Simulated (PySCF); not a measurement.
# C$_{6}$H$_{13}$OP (SMILES CC(C)=PCCCO): what the fields show

```xyz
21

C    -2.8171    0.3034    1.2575
C    -1.6522   -0.0590    0.3834
C    -1.7278    0.4321   -1.0359
P    -0.4290   -0.9958    1.0709
C     0.7962   -1.1967   -0.3289
C     1.7612   -0.0243   -0.5242
C     2.7981    0.1086    0.5792
O     2.2506    0.1937    1.8664
H    -2.7233   -0.1103    2.2725
H    -3.7619   -0.0651    0.8193
H    -2.9184    1.4005    1.3399
H    -0.8056    0.9369   -1.3606
H    -2.5622    1.1360   -1.1754
H    -1.8872   -0.4068   -1.7355
H     1.3772   -2.1080   -0.1067
H     0.2472   -1.3990   -1.2627
H     1.1958    0.9225   -0.6038
H     2.2972   -0.1335   -1.4835
H     3.4437   -0.7855    0.5852
H     3.4577    0.9720    0.3547
H     1.5918    0.8976    1.8768
```

Geometry: PBE0-D3(BJ)/def2-SVP.

Level of theory: PBE0/def2-SVPD, SCF density, gas phase (PySCF 2.14.0).

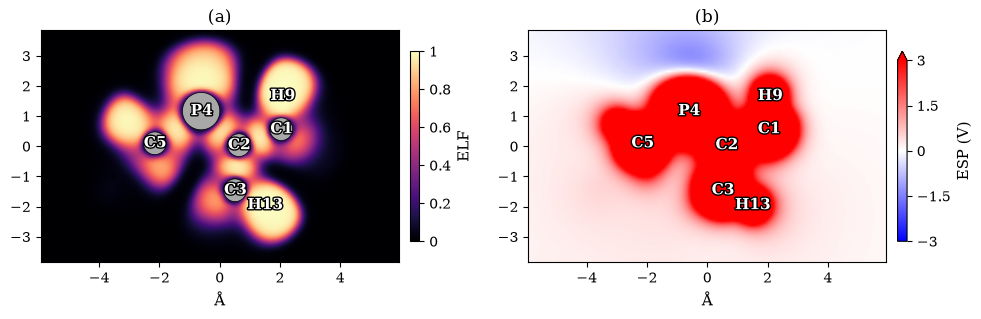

Figure 1. (a) electron localisation function; (b) molecular electrostatic potential on the plane of atoms C1, C2 and P4. Grey discs cover the atomic cores in the ELF map.

Question: What do the fields say about this system?

Answer: The plane passes through C, P and H nuclei. C–C (1.50 Å): the ELF peaks at about 0.95 between the atoms, as expected for localised, covalent bonding. C–P (1.69 Å): the ELF peaks at about 0.90 between the atoms: localised, covalent bonding. C–P (1.87 Å): the ELF peaks at about 0.95 between the atoms, as expected for a covalent bond. C–H (1.10 Å): the ELF climbs to about 1 towards the hydrogen, as it does in any bond to H: a covalent bond by its length. The ELF also peaks beside P4, away from the bonds: lone-pair regions. In this plane, outside the dense part of the molecule, the potential is most negative (−1.3 V) near P4.

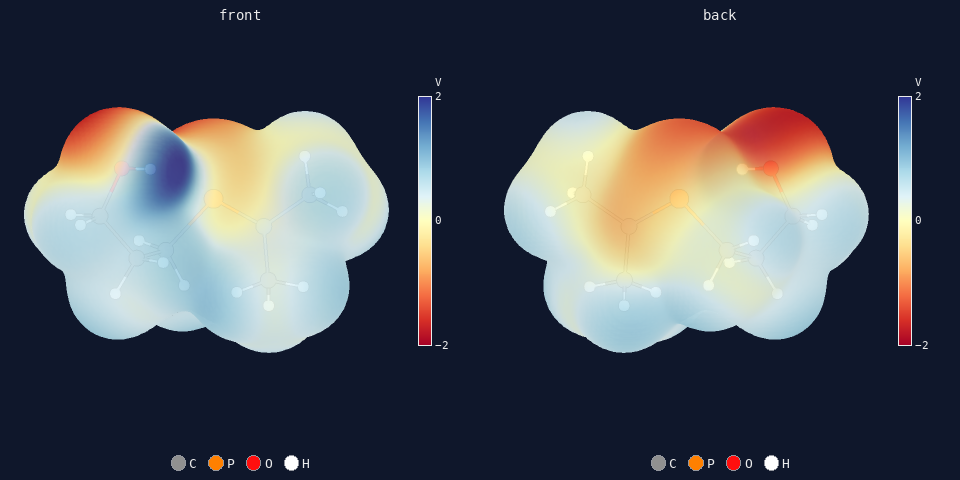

Figure 2. The molecular electrostatic potential painted on the density surface at 0.002 e/bohr³, seen from the front and from behind; red is negative and blue positive.

Question: Describe the electrostatic potential map.

Answer: The most negative region (about −1.7 V) lies over O8, the most positive (about +1.9 V) over H21. O8 is a likely acceptor of a hydrogen bond.

Question: How polar is the molecule by this calculation?

Answer: Its dipole moment is 3.12 D.

Time and hardware: the TDDFT PBE0/def2-SVPD run behind this (21 atoms in its input) needed 4.6 min of wall time on one thread of Intel Xeon Platinum 8375C, with a peak memory of 1.2 GiB. The host was shared, so the time is rough.
